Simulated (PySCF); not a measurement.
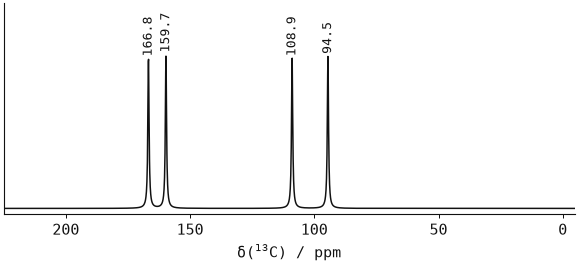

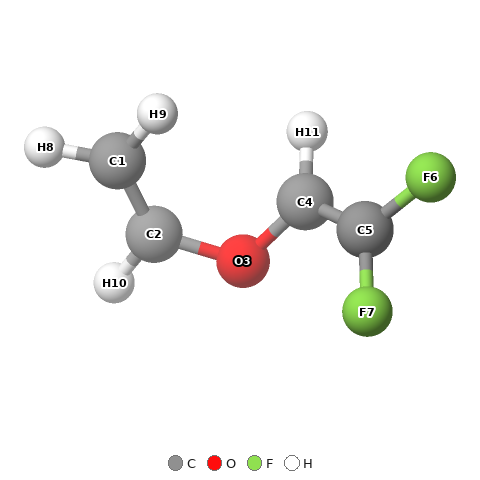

Spectrum and numbered structure of C₄H₄F₂O, SMILES C=COC=C(F)F. GIAO shifts, PBE0/pcSseg-1 (IEF-PCM acetonitrile) with PySCF, at a PBE0-D3(BJ)/def2-SVP geometry (no frequency check), against TMS for ¹³C computed at the same level. fully decoupled, line heights follow the number of nuclei, widths are arbitrary (no quadrupolar broadening); values of one conformer, averaged over methyl-type rotors and exact or near symmetry; other conformers aren't averaged in.

### Which atoms give which ¹³C line?

```csv
δ (ppm),nuclei,atoms
166.8,1,C5
159.7,1,C2
108.9,1,C4
94.5,1,C1
```

Cost: the PBE0/pcSseg-1 NMR shielding run behind this (11 atoms in its input) took 21 s (wall time) on one thread (processor not recorded).
